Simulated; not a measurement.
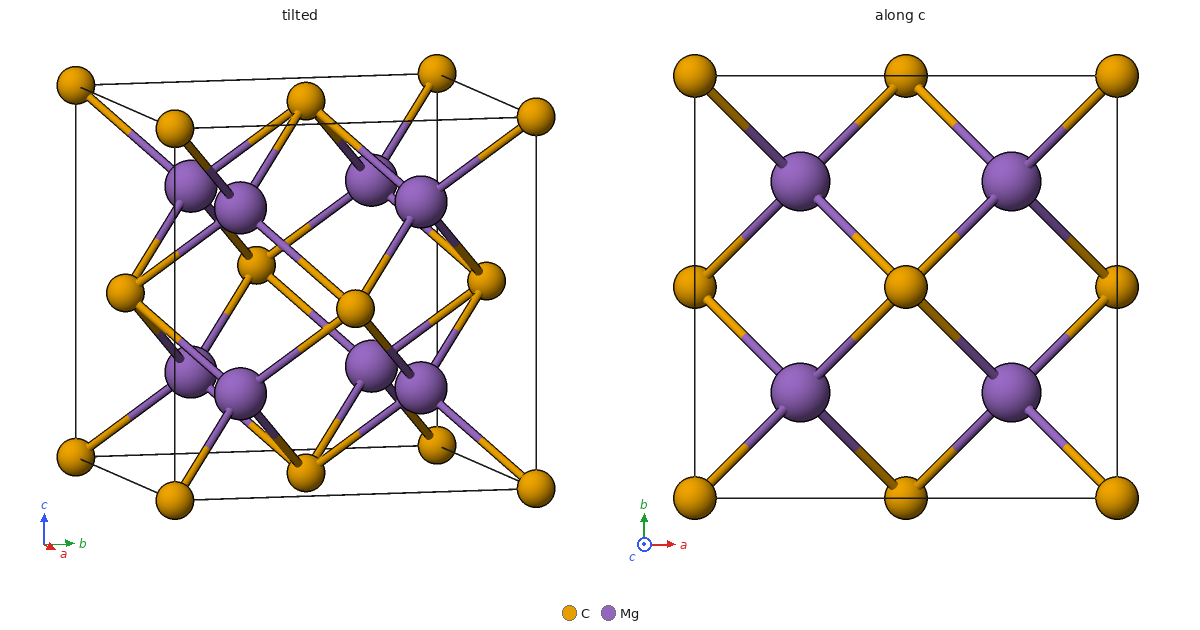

The figure gives a ball-and-stick picture of the atoms, viewed slightly off an axis and along the c axis. Lines trace the edges of the conventional unit cell.

Mg2C, antifluorite, space group Fm-3m (No. 225), a = 5.422 Å, b = 5.422 Å, c = 5.422 Å, α = 90.00°, β = 90.00°, γ = 90.00°. Origin of the cell: a structure type filled with these elements by a generator (whether the compound takes this form wasn't checked). Earlier steps of the study may have refined or changed the cell and positions. It was run through an electronic-structure code as a DFT input.

This one geometry was computed with an electronic-structure code (DFT, plane waves, PAW) at three levels of theory: PBE, HSE06 and r2SCAN. It was relaxed beforehand with r2SCAN.

> Which level gives the highest pressure at this volume, and what does that say about its equilibrium volume?

Highest: PBE (2.0 GPa), which points to the largest equilibrium volume. Lowest, with the smallest volume: HSE06 (-0.5 GPa) and r2SCAN (0.0 GPa). Levels within 0.5 GPa of each other can't be told apart.

> How does the band gap change with the level of theory?

PBE: a gap of 0.74 eV, indirect; r2SCAN: a gap of 1.11 eV, indirect; HSE06: a gap of 1.40 eV, indirect.

> Collect the results in a table.

| level | cutoff (eV) | k-mesh of the run's cell | gap (eV) | pressure (GPa) |
| --- | --- | --- | --- | --- |
| PBE | 420 | 8×8×8 | 0.74 | 2.0 |
| HSE06 | 420 | 6×6×6 | 1.40 | -0.5 |
| r2SCAN | 500 | 8×8×8 | 1.11 | 0.0 |

Gaps are taken on the k-mesh, the band path or extra points of each run.

Wall times with 3 atoms in the input: PBE single point, 0.73 s; r2SCAN single point, 1.7 s; HSE06 single point, 33 s. They ran on 2 threads (processor not recorded). The times give a sense of scale, and aren't a controlled comparison. The program was a development build.
